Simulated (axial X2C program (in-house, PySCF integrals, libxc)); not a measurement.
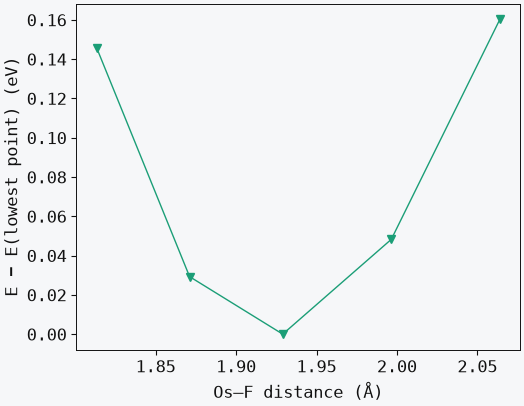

Energy at 5 bond lengths, for one set of occupations held fixed; the line joins the points. A polynomial of degree 3 through 5 points gives rₑ = 1.923 Å, ωₑ = 563.8 cm⁻¹ and Bₑ = 0.2637 cm⁻¹. The minimum lies 4.13 eV below Os + F, each computed as one determinant at the same level.

**Relativistic diatomic calculation for OsF**

- system: OsF, single determinant with Ω = 9/2.
- method: PBE0, two-component X2C with atomic mean-field Coulomb and Gaunt terms, Os dyall-cv3z, F dyall-av3z (cores contracted) (axial X2C program (in-house, PySCF integrals, libxc))

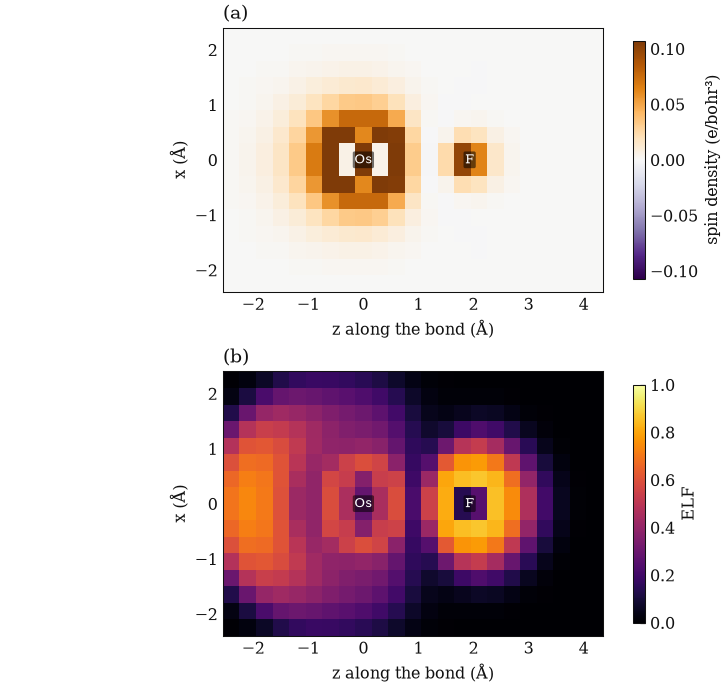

(a) spin density; (b) electron localisation function, in a plane that holds the axis, at 1.93 Å, on points 0.3 Å apart (one half computed, the other mirrored); the structure near the nuclei is finer than these points.

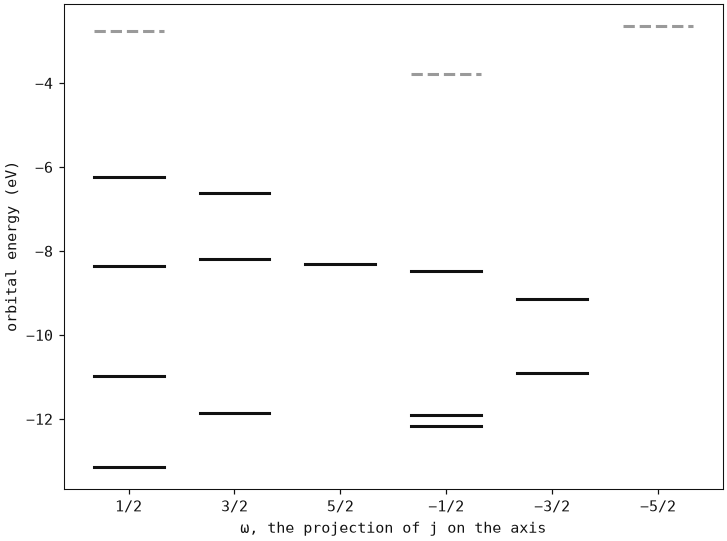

Orbital energies near the frontier at 1.93 Å, filled (solid) and empty (dashed). The highest filled spinor (1/2; 33 % Os s, 26 % Os d) lies at −6.25 eV, the lowest empty one (−1/2; 57 % Os s, 29 % Os d) at −3.79 eV.

Input and output of the run follow.

## Input file
```
{"zs": [76, 9], "q": 0, "bas": ["dyall-cv3z", "dyall-av3z"], "levels": ["PBE0", "HF", "PW91"], "cc": true, "r0": 1.93, "thr": -2.0, "nmax": 90, "npts": 10, "nst": 2, "ntry": 6}
```

The line is the task of a batch: nuclear charges, charge, bases, the levels to run, a first guess of the distance and further settings. This report covers PBE0 with spin-orbit coupling. The log is that of the reference distance 1.929 Å.

The run was one of a batch that the task file lists, launched with:
```bash
python <driver script> task.json out
```

## The program's output
```
two-component X2C + atomic mean field  PBE0
basis functions 232  fitting functions 1155  grid points 5076
iter        total energy     max residual
   1     -17355.312542194     1.01e+00
   2     -17355.316772429     4.43e-04
   3     -17355.316772923     1.42e-04
   4     -17355.316773068     9.02e-05
   5     -17355.316773135     3.55e-05
   6     -17355.316773137     4.36e-05
   7     -17355.316773152     1.23e-05
   8     -17355.316773153     5.64e-06
converged
one-electron -24161.58458365  Coulomb 6989.03518072  exact exchange -87.34372313  xc functional -267.65770672  nuclear repulsion 187.63981974  atomic mean-field constant -15.40576010
```

## The points of the curve

```tsv
R (Å)	E (hartree)	dipole (D; origin at the first atom, positive when the second is positive)	highest filled (eV)	lowest empty (eV)
1.813	−17355.311414	−1.19	−5.78	−3.64
1.871	−17355.315697	−1.49	−6.02	−3.72
1.929	−17355.316773	−1.86	−6.25	−3.79
1.996	−17355.315000	−2.33	−6.49	−3.87
2.064	−17355.310884	−2.80	−6.72	−3.95
```

## Key numbers

```tsv
quantity	value
outcome	converged
bond length rₑ	1.923 Å
ωₑ	563.8 cm⁻¹
energy at the minimum	−17355.31679 hartree
depth below the fragments	4.13 eV
hardware	1 thread of AMD EPYC (Zen 3), 24 GiB of memory available, shared host
wall time	13 s
peak memory	1 GiB
```

## Notes

Caveats: 5 of the 10 points asked for were kept.
